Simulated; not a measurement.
# AlH5NSi with multiplicity 2: molecular dynamics

Aim: follow the molecule's vibrations and see whether its bonds hold. The start is relaxed first. Runs: 150 steps of 0.5 fs at constant energy, with velocities drawn for 1500 K; 150 steps of 0.5 fs under a Langevin thermostat at 700 K. SMILES of the start: [NH2][Al][SiH3].

All numbers below are computed with an electronic-structure code (UKS B3LYP-D4/6-31G*).

### Step 1. Starting point

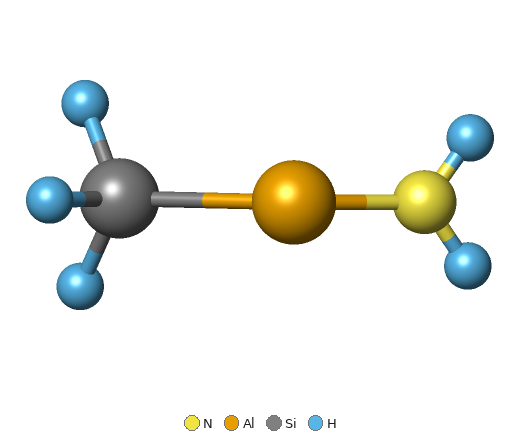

Start, viewed from a chosen angle; nitrogen yellow, aluminium amber, silicon grey, hydrogen blue.

Coordinates:

```xyz
8

N    -1.1630    1.3509   -1.3556
Al    0.2492    0.3028   -1.0111
Si    0.8378   -1.0016    1.0139
H    -2.0592    1.0648   -1.7420
H    -1.2284    2.3535   -1.1999
H     1.1916   -0.3104    2.2696
H     2.1247   -1.5969    0.5575
H     0.0474   -2.1631    1.4676
```

### Step 2. Relaxing the start

input.yaml

```yaml
crystal:
  periodic: [false, false, false]
  atoms:
    - { symbol: "N", position_ang: [-1.16304, 1.35087, -1.35557] }
    - { symbol: Al, position_ang: [0.24917, 0.30281, -1.01108] }
    - { symbol: Si, position_ang: [0.83785, -1.00158, 1.0139] }
    - { symbol: H, position_ang: [-2.05919, 1.06476, -1.74204] }
    - { symbol: H, position_ang: [-1.22843, 2.35352, -1.1999] }
    - { symbol: H, position_ang: [1.19158, -0.31037, 2.2696] }
    - { symbol: H, position_ang: [2.12467, -1.59692, 0.5575] }
    - { symbol: H, position_ang: [0.04738, -2.16308, 1.46759] }
magnetization:
  spin_polarized: true
  initial_magnetization: 1
basis:
  gaussian: { orbitals: "6-31G*" }
hamiltonian:
  xc: b3lyp
  dispersion: d4
relax:
  f_tol: 0.02
  max_steps: 40
output:
  orbitals: {}
```

Launch:

```console
> dft run input.yaml --threads 1 --pin off --max-ram 2048MiB --backend cpu --events-out ev --progress --plain --runs-dir out
```

Standard output (excerpt; [...] marks lines left out):

```text
Warning: RAYON_NUM_THREADS=1 ignored (pool sized by the plan → 1); use --threads N
[...]
Functional definition: B3LYP
[...]
673 factors; integrals over basis functions are off by at most 6.4e-4 eV
[...]
mean field -16045.36973862 eV, -589.6564619520 hartree, gradient 2.2e-5 eV, S^2 0.753256; 0 other end points of the search recorded, 0 dependent functions left out
[...]
reference -16045.36999165 eV, -589.6564712509 hartree; 20, 19 occupied and 43, 44 virtual orbitals, 673 factors
relax step   1: F+E_penalty+E_count = -16045.59740484 eV  Δ(F+E_penalty+E_count) = +0.000e0 eV  max|allowed force component| = 6.860e-1 eV/Å  Δτ_max = 0.0000 Å  (29 SCF iters, accepted)
[...]
relax step   4: F+E_penalty+E_count = -16045.85599944 eV  Δ(F+E_penalty+E_count) = -8.979e-2 eV  max|allowed force component| = 9.436e-1 eV/Å  Δτ_max = 0.1957 Å  (30 SCF iters, accepted)
[...]
relax step   7: F+E_penalty+E_count = -16046.07884032 eV  Δ(F+E_penalty+E_count) = -3.218e-2 eV  max|allowed force component| = 2.018e-1 eV/Å  Δτ_max = 0.2000 Å  (29 SCF iters, accepted)
[...]
relax step  10: F+E_penalty+E_count = -16046.08400761 eV  Δ(F+E_penalty+E_count) = -3.030e-3 eV  max|allowed force component| = 2.661e-1 eV/Å  Δτ_max = 0.0703 Å  (27 SCF iters, accepted)
[...]
relax step  11: F+E_penalty+E_count = -16046.08735782 eV  Δ(F+E_penalty+E_count) = -3.350e-3 eV  max|allowed force component| = 1.907e-2 eV/Å  Δτ_max = 0.0384 Å  (27 SCF iters, accepted)
[...]
relax step  12: F+E_penalty+E_count = -16046.08695304 eV  Δ(F+E_penalty+E_count) = +4.048e-4 eV  max|allowed force component| = 6.741e-2 eV/Å  Δτ_max = 0.0373 Å  (27 SCF iters, rejected (line search))
[...]
673 factors; integrals over basis functions are off by at most 7.2e-4 eV
mean field -16045.85047767 eV, -589.6741287862 hartree, gradient 7.3e-6 eV, S^2 0.752758; 0 other end points of the search recorded, 0 dependent functions left out
[...]
reference -16045.85072704 eV, -589.6741379506 hartree; 20, 19 occupied and 43, 44 virtual orbitals, 673 factors
```

### Step 3. The output, continued: start relaxed

Output, continued (excerpt; [...] marks lines left out):

```text
relax step  13: F+E_penalty+E_count = -16046.08749987 eV  Δ(F+E_penalty+E_count) = -1.420e-4 eV  max|allowed force component| = 2.032e-2 eV/Å  Δτ_max = 0.0185 Å  (26 SCF iters, accepted)
[...]
relax step  15: F+E_penalty+E_count = -16046.08785828 eV  Δ(F+E_penalty+E_count) = -1.335e-4 eV  max|allowed force component| = 4.195e-2 eV/Å  Δτ_max = 0.0305 Å  (27 SCF iters, accepted)
[...]
relax step  17: F+E_penalty+E_count = -16046.08757557 eV  Δ(F+E_penalty+E_count) = +3.718e-4 eV  max|allowed force component| = 8.856e-2 eV/Å  Δτ_max = 0.0350 Å  (27 SCF iters, rejected (line search))
[...]
relax step  19: F+E_penalty+E_count = -16046.08806855 eV  Δ(F+E_penalty+E_count) = -2.199e-5 eV  max|allowed force component| = 6.904e-2 eV/Å  Δτ_max = 0.0334 Å  (27 SCF iters, accepted)
[...]
reference -16045.85146143 eV, -589.6741649388 hartree; 20, 19 occupied and 43, 44 virtual orbitals, 673 factors
Total energy: -16046.08857206 eV, -589.6828785936 hartree
Atom 0 at    -1.083354     1.252707    -1.247486 Å, force     0.000096     0.011589    -0.005155 eV/Å
Atom 1 at     0.571306     1.036707    -0.593983 Å, force     0.000109    -0.000244     0.000810 eV/Å
Atom 2 at     0.875182    -0.913578     0.932115 Å, force     0.001257    -0.000824    -0.001505 eV/Å
Atom 3 at    -1.872048     0.647544    -1.042406 Å, force    -0.003292    -0.005599     0.001101 eV/Å
Atom 4 at    -1.370786     1.997008    -1.872949 Å, force     0.003014    -0.005559     0.003419 eV/Å
Atom 5 at     1.248111    -0.457547     2.304047 Å, force    -0.000034     0.000158     0.000759 eV/Å
Atom 6 at     1.979290    -1.797492     0.454889 Å, force    -0.000790     0.000142    -0.000335 eV/Å
Atom 7 at    -0.347711    -1.765339     1.065774 Å, force    -0.000361     0.000336     0.000906 eV/Å
Dipole moment:    -0.263555     0.168593    -0.202797 e Å
```

It took 2.1 min on 1 thread of Intel Xeon at 2.70GHz, shared host; peak memory 0.17 GiB.

Step by step:

| step | energy from step 1 (eV) | largest force component (eV/Å) |
| --- | --- | --- |
| 1 | 0.0000 | 0.6860 |
| 2 | -0.0719 | 1.2684 |
| 3 | -0.1688 | 0.7464 |
| 4 | -0.2586 | 0.9436 |
| 5 | -0.3377 | 1.0701 |
| 6 | -0.4493 | 0.3696 |
| 7 | -0.4814 | 0.2018 |
| 8 | -0.4836 | 0.1357 |
| 9x | -0.4706 | 0.3740 |
| 10 | -0.4866 | 0.2661 |
| 11 | -0.4900 | 0.0191 |
| 12x | -0.4895 | 0.0674 |
| 13 | -0.4901 | 0.0203 |
| 14 | -0.4903 | 0.0195 |
| 15 | -0.4905 | 0.0420 |
| 16 | -0.4905 | 0.0340 |
| 17x | -0.4902 | 0.0886 |
| 18 | -0.4906 | 0.0294 |
| 19 | -0.4907 | 0.0690 |
| 20 | -0.4908 | 0.0441 |
| 21 | -0.4909 | 0.0019 |
| 22 | -0.4909 | 0.0116 |

Step 1 is the start. 3 steps were tried and not accepted (marked x).

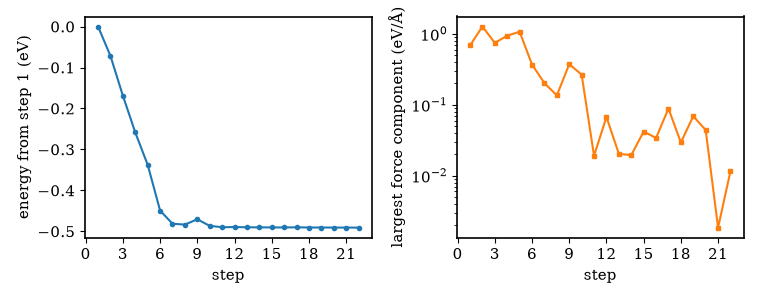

Energy and largest force along the relaxation.

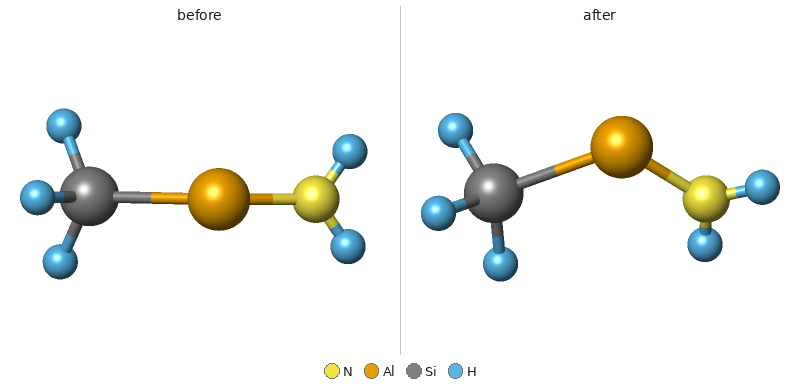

Before and after, at one scale.

After: Bond lengths: N1–Al2 1.792 Å, Al2–Si3 2.495 Å, N1–H4 1.015 Å, N1–H5 1.014 Å, Si3–H6 1.493 Å, Si3–H7 1.493 Å, Si3–H8 1.496 Å. Angles: N1–Al2–Si3 115.4°, Al2–N1–H4 124.9°, Al2–N1–H5 125.1°, H4–N1–H5 110.0°, Al2–Si3–H6 110.7°, Al2–Si3–H7 110.9°, Al2–Si3–H8 113.6°, H6–Si3–H7 106.9°, H6–Si3–H8 107.2°, H7–Si3–H8 107.2°.

### Step 4. Run 1

150 steps of 0.5 fs at constant energy, with velocities drawn for 1500 K, from the relaxed start.

input.yaml

```yaml
crystal:
  periodic: [false, false, false]
  atoms:
    - { symbol: "N", position_ang: [-1.083354, 1.252707, -1.247486] }
    - { symbol: Al, position_ang: [0.571306, 1.036707, -0.593983] }
    - { symbol: Si, position_ang: [0.875182, -0.913578, 0.932115] }
    - { symbol: H, position_ang: [-1.872048, 0.647544, -1.042406] }
    - { symbol: H, position_ang: [-1.370786, 1.997008, -1.872949] }
    - { symbol: H, position_ang: [1.248111, -0.457547, 2.304047] }
    - { symbol: H, position_ang: [1.97929, -1.797492, 0.454889] }
    - { symbol: H, position_ang: [-0.347711, -1.765339, 1.065774] }
magnetization:
  spin_polarized: true
  initial_magnetization: 1
basis:
  gaussian: { orbitals: "6-31G*" }
hamiltonian:
  xc: b3lyp
  dispersion: d4
md:
  timestep: 0.5
  n_steps: 150
  ensemble: nve
  temperature: 1500.0
  initial_velocities: maxwell_boltzmann
  seed: 204905
```

Launch:

```console
> dft run input.yaml --threads 1 --pin off --max-ram 2048MiB --backend cpu --events-out ev --progress --plain --runs-dir out
```

Standard output (excerpt; [...] marks lines left out):

```text
Warning: RAYON_NUM_THREADS=1 ignored (pool sized by the plan → 1); use --threads N
[...]
[... 1 set-up line as earlier in the session ...]
[...]
674 factors; integrals over basis functions are off by at most 5.8e-4 eV
[...]
mean field -16045.85121972 eV, -589.6741560563 hartree, gradient 3.9e-5 eV, S^2 0.752756; 0 other end points of the search recorded, 0 dependent functions left out
[...]
reference -16045.85146661 eV, -589.6741651291 hartree; 20, 19 occupied and 43, 44 virtual orbitals, 674 factors
md step     0: t =     0.00 fs  T =  1500.0 K  F+E_penalty+E_count = -16046.08833034 eV  E_kin = 1.163340 eV  conserved = -16044.92499035 eV  (28 SCF iters)
[...]
md step    18: t =     9.00 fs  T =   702.2 K  F+E_penalty+E_count = -16045.46711531 eV  E_kin = 0.544563 eV  conserved = -16044.92255211 eV  (27 SCF iters, 3 dispersion substeps)
[...]
md step    36: t =    18.00 fs  T =   907.6 K  F+E_penalty+E_count = -16045.62619645 eV  E_kin = 0.703864 eV  conserved = -16044.92233270 eV  (28 SCF iters, 3 dispersion substeps)
[...]
md step    54: t =    27.00 fs  T =   400.9 K  F+E_penalty+E_count = -16045.23237085 eV  E_kin = 0.310922 eV  conserved = -16044.92144910 eV  (28 SCF iters, 3 dispersion substeps)
[...]
md step    72: t =    36.00 fs  T =   858.3 K  F+E_penalty+E_count = -16045.58836413 eV  E_kin = 0.665642 eV  conserved = -16044.92272194 eV  (29 SCF iters, 3 dispersion substeps)
md step    73: t =    36.50 fs  T =   936.9 K  F+E_penalty+E_count = -16045.65025673 eV  E_kin = 0.726594 eV  conserved = -16044.92366298 eV  (28 SCF iters, 3 dispersion substeps)
md step    74: t =    37.00 fs  T =   992.4 K  F+E_penalty+E_count = -16045.69400599 eV  E_kin = 0.769658 eV  conserved = -16044.92434780 eV  (28 SCF iters, 3 dispersion substeps)
```

### Step 5. The output, continued: dynamics from the start

Output, continued (excerpt; [...] marks lines left out):

```text
md step    75: t =    37.50 fs  T =  1011.2 K  F+E_penalty+E_count = -16045.70883226 eV  E_kin = 0.784240 eV  conserved = -16044.92459195 eV  (29 SCF iters, 3 dispersion substeps)
[...]
md step    94: t =    47.00 fs  T =   802.9 K  F+E_penalty+E_count = -16045.54696109 eV  E_kin = 0.622723 eV  conserved = -16044.92423820 eV  (28 SCF iters, 3 dispersion substeps)
[...]
md step   113: t =    56.50 fs  T =   419.2 K  F+E_penalty+E_count = -16045.24744628 eV  E_kin = 0.325141 eV  conserved = -16044.92230537 eV  (28 SCF iters, 3 dispersion substeps)
[...]
md step   132: t =    66.00 fs  T =   821.4 K  F+E_penalty+E_count = -16045.55933506 eV  E_kin = 0.637047 eV  conserved = -16044.92228855 eV  (28 SCF iters, 3 dispersion substeps)
[...]
Total energy: -16045.39309253 eV, -589.6573201923 hartree
Atom 0 at    -1.105839     0.932412    -1.177252 Å, force     0.800097     0.401862     0.527209 eV/Å
Atom 1 at     0.728246     1.180793    -0.574814 Å, force    -2.254892    -0.255016    -0.612483 eV/Å
Atom 2 at     0.780176    -0.859088     0.883055 Å, force    -0.942896    -0.773836     0.398238 eV/Å
Atom 3 at    -1.707162     0.466768    -0.486229 Å, force     0.349922     0.051714    -0.187446 eV/Å
Atom 4 at    -1.758707     1.361484    -1.858664 Å, force     1.003865    -0.105046     0.383580 eV/Å
Atom 5 at     1.594603    -1.064643     2.229756 Å, force    -0.547043     0.055884    -1.369788 eV/Å
Atom 6 at     1.006904    -1.852295    -0.276016 Å, force     0.382637     0.196861     0.846185 eV/Å
Atom 7 at    -0.740161    -1.211397     1.178366 Å, force     1.208309     0.427576     0.014504 eV/Å
Dipole moment:    -0.046990     0.232202    -0.035985 e Å
```

It took 11 min on 1 thread of Intel Xeon at 2.70GHz, shared host; peak memory 0.17 GiB.

### Step 6. Frames and traces

One step in 11; energies are changes from step 0:

| time (fs) | T (K) | potential energy change (meV/atom) | total energy change (meV/atom) |
| --- | --- | --- | --- |
| 0.0 | 1500 | 0.0 | 0.00 |
| 5.5 | 1003 | 48.4 | 0.21 |
| 11.0 | 512 | 96.4 | 0.54 |
| 16.5 | 991 | 49.6 | 0.27 |
| 22.0 | 882 | 60.0 | 0.18 |
| 27.5 | 443 | 102.9 | 0.37 |
| 33.0 | 725 | 75.4 | 0.28 |
| 38.5 | 931 | 55.4 | 0.19 |
| 44.0 | 669 | 80.9 | 0.43 |
| 49.5 | 506 | 96.9 | 0.55 |
| 55.0 | 527 | 94.7 | 0.33 |
| 60.5 | 758 | 72.1 | 0.16 |
| 66.0 | 821 | 66.1 | 0.34 |
| 71.5 | 640 | 83.8 | 0.44 |
| 75.0 | 606 | 86.9 | 0.27 |

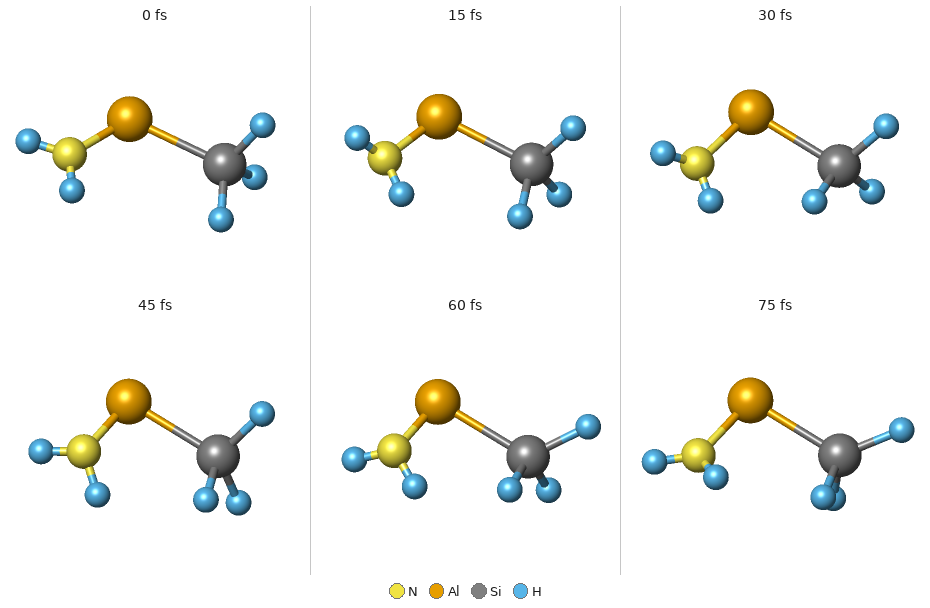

The system at six times, viewed from a chosen angle. Sticks join atoms within a bonding distance in each frame.

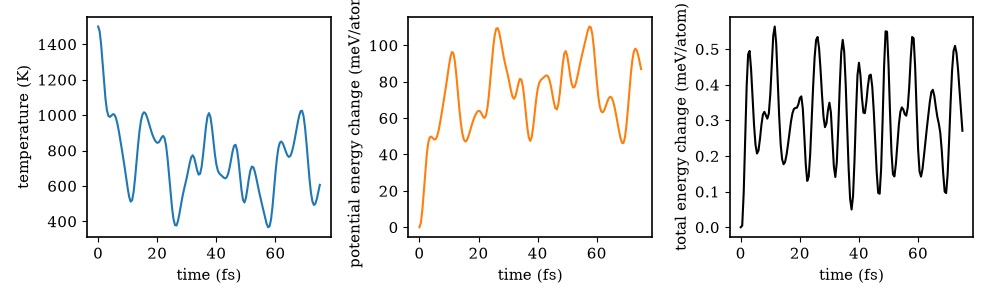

Traces against time; each panel has its own scale.

### Step 7. Positions and forces

Positions (Å) and forces (eV/Å):

```xyz
8
time_fs=9.5 T=644 dE=0.6661
N    -1.008    1.149   -1.223   -2.493    0.511   -0.443
Al    0.573    1.068   -0.605    2.695   -0.088    0.948
Si    0.853   -0.877    0.907   -0.717   -1.664    0.817
H    -1.669    0.468   -0.876   -0.296   -0.316   -0.063
H    -1.503    2.029   -1.319   -0.007    0.055   -0.456
H     1.148   -0.432    2.424    0.062   -0.599   -1.496
H     1.622   -2.102    0.307    0.217    1.083    0.654
H    -0.457   -1.754    1.017    0.539    1.019    0.038
8
time_fs=19.0 T=864 dE=0.4956
N    -1.064    1.070   -1.214    0.448    0.532    0.448
Al    0.643    1.097   -0.592    0.003    0.145   -0.146
Si    0.813   -0.871    0.884    0.056    0.471   -1.650
H    -1.570    0.277   -0.848   -0.460   -0.242    0.013
H    -1.613    1.912   -1.055   -0.154   -0.077   -0.455
H     1.255   -0.599    2.169    0.729    0.684    2.222
H     1.657   -1.951    0.456    0.514   -0.939   -0.499
H    -0.554   -1.289    1.011   -1.136   -0.575    0.067
8
time_fs=28.0 T=491 dE=0.7848
N    -1.118    1.007   -1.177    1.235    0.180    0.858
Al    0.715    1.128   -0.582   -2.021    0.008   -0.692
Si    0.778   -0.868    0.857    0.877    0.040    1.565
H    -1.628    0.156   -0.927    0.251    0.132   -0.033
H    -1.807    1.759   -1.155    0.345    0.075   -0.357
H     1.461   -0.575    2.286   -0.953   -0.060   -1.248
H     1.736   -2.008    0.462   -1.001    0.174   -0.083
H    -0.781   -1.011    1.029    1.265   -0.549   -0.010
8
time_fs=37.5 T=1011 dE=0.3795
N    -1.101    0.960   -1.093    1.048    0.724    0.026
Al    0.731    1.160   -0.591   -2.100   -0.411   -0.589
Si    0.766   -0.860    0.848    0.380   -0.374   -0.146
H    -1.580    0.065   -1.004    0.175    0.096    0.122
H    -1.753    1.625   -1.529    0.552   -0.253    0.135
H     1.325   -0.445    2.165    0.200   -0.302    0.078
H     1.302   -2.179    0.309    0.180    0.516    0.283
H    -0.652   -1.170    1.088   -0.434    0.005    0.091
8
time_fs=47.0 T=803 dE=0.5414
N    -1.020    0.951   -1.009   -0.790    0.612   -1.736
Al    0.687    1.180   -0.616    0.608   -0.482    0.544
Si    0.755   -0.859    0.840   -0.693    0.431    0.163
H    -1.404    0.013   -0.982   -0.176   -0.109    0.224
H    -1.381    1.405   -1.861   -0.184   -0.062    0.604
H     1.331   -0.524    2.140    0.554   -0.247    0.529
H     1.092   -2.148    0.271    0.996   -0.635   -0.340
H    -0.640   -1.280    1.173   -0.314    0.491    0.012
8
time_fs=56.0 T=455 dE=0.8126
N    -0.982    0.959   -1.003   -2.317   -0.537   -1.747
Al    0.662    1.186   -0.625    2.700   -0.071    1.227
Si    0.737   -0.859    0.842    1.311   -0.901    1.670
H    -1.336    0.014   -0.820   -0.273    0.446   -0.047
H    -1.240    1.230   -1.954   -0.589    0.106    0.299
H     1.601   -0.860    2.216   -0.998    0.179   -1.296
H     1.394   -2.133    0.179   -0.830    0.883    0.252
H    -0.761   -1.072    1.252    0.997   -0.105   -0.359
8
time_fs=65.5 T=788 dE=0.5549
N    -1.045    0.952   -1.083   -0.124   -0.191   -0.643
Al    0.702    1.188   -0.602   -0.610   -0.283    0.081
Si    0.748   -0.866    0.869    0.660    1.404   -1.871
H    -1.533    0.168   -0.641    0.069    0.273   -0.059
H    -1.562    1.182   -1.945    0.455    0.158    0.599
H     1.532   -1.037    1.990    1.296    0.021    2.326
H     1.330   -1.881    0.019   -0.128   -0.843   -0.771
H    -0.623   -0.992    1.183   -1.617   -0.540    0.338
8
time_fs=75.0 T=606 dE=0.6955
N    -1.106    0.932   -1.177    0.800    0.402    0.527
Al    0.728    1.181   -0.575   -2.255   -0.255   -0.613
Si    0.780   -0.859    0.883   -0.943   -0.774    0.398
H    -1.707    0.467   -0.486    0.350    0.052   -0.187
H    -1.759    1.361   -1.859    1.004   -0.105    0.384
H     1.595   -1.065    2.230   -0.547    0.056   -1.370
H     1.007   -1.852   -0.276    0.383    0.197    0.846
H    -0.740   -1.211    1.178    1.208    0.428    0.015
```

Reading of run 1. The temperature starts at 1500 K and averages 699 K in the second half, where it ranges from 367 to 1025 K; a mean near half the start is what vibrations about a minimum give, since they share energy equally between motion and strain. The total energy strays from its start by at most 0.56 meV/atom, 0.8 % of the mean kinetic energy, which is good for a step of 0.5 fs. No bond forms or breaks.

### Step 8. Run 2

150 steps of 0.5 fs under a Langevin thermostat at 700 K, starting from the last frame of an earlier run, with new velocities.

input.yaml

```yaml
crystal:
  periodic: [false, false, false]
  atoms:
    - { symbol: "N", position_ang: [-1.105839, 0.932412, -1.177252] }
    - { symbol: Al, position_ang: [0.728246, 1.180793, -0.574814] }
    - { symbol: Si, position_ang: [0.780176, -0.859088, 0.883055] }
    - { symbol: H, position_ang: [-1.707162, 0.466768, -0.486229] }
    - { symbol: H, position_ang: [-1.758707, 1.361484, -1.858664] }
    - { symbol: H, position_ang: [1.594603, -1.064643, 2.229756] }
    - { symbol: H, position_ang: [1.006904, -1.852295, -0.276016] }
    - { symbol: H, position_ang: [-0.740161, -1.211397, 1.178366] }
magnetization:
  spin_polarized: true
  initial_magnetization: 1
basis:
  gaussian: { orbitals: "6-31G*" }
hamiltonian:
  xc: b3lyp
  dispersion: d4
md:
  timestep: 0.5
  n_steps: 150
  ensemble: nvt_langevin
  temperature: 700.0
  initial_velocities: maxwell_boltzmann
  seed: 106705
  friction: 0.05
```

Launch:

```console
> dft run input.yaml --threads 1 --pin off --max-ram 2048MiB --backend cpu --events-out ev --progress --plain --runs-dir out
```

Standard output (excerpt; [...] marks lines left out):

```text
Warning: RAYON_NUM_THREADS=1 ignored (pool sized by the plan → 1); use --threads N
[...]
[... 1 set-up line as earlier in the session ...]
[...]
678 factors; integrals over basis functions are off by at most 3.6e-4 eV
[...]
mean field -16045.13958890 eV, -589.6480041059 hartree, gradient 3.3e-5 eV, S^2 0.753548; 0 other end points of the search recorded, 0 dependent functions left out
[...]
reference -16045.13983356 eV, -589.6480130969 hartree; 20, 19 occupied and 43, 44 virtual orbitals, 678 factors
md step     0: t =     0.00 fs  T =   612.5 K  F+E_penalty+E_count = -16045.39285147 eV  E_kin = 0.633374 eV  (29 SCF iters)
[...]
md step    18: t =     9.00 fs  T =   782.4 K  F+E_penalty+E_count = -16045.45941594 eV  E_kin = 0.809112 eV  (28 SCF iters, 3 dispersion substeps)
[...]
md step    36: t =    18.00 fs  T =   811.9 K  F+E_penalty+E_count = -16045.56978906 eV  E_kin = 0.839519 eV  (28 SCF iters, 3 dispersion substeps)
[...]
md step    54: t =    27.00 fs  T =   661.3 K  F+E_penalty+E_count = -16045.41623496 eV  E_kin = 0.683798 eV  (28 SCF iters, 3 dispersion substeps)
[...]
md step    72: t =    36.00 fs  T =   598.3 K  F+E_penalty+E_count = -16045.47608924 eV  E_kin = 0.618725 eV  (28 SCF iters, 3 dispersion substeps)
md step    73: t =    36.50 fs  T =   573.1 K  F+E_penalty+E_count = -16045.48109842 eV  E_kin = 0.592671 eV  (28 SCF iters, 3 dispersion substeps)
md step    74: t =    37.00 fs  T =   584.2 K  F+E_penalty+E_count = -16045.51787684 eV  E_kin = 0.604087 eV  (28 SCF iters, 3 dispersion substeps)
```

(Part 1 of 2 ends here.)
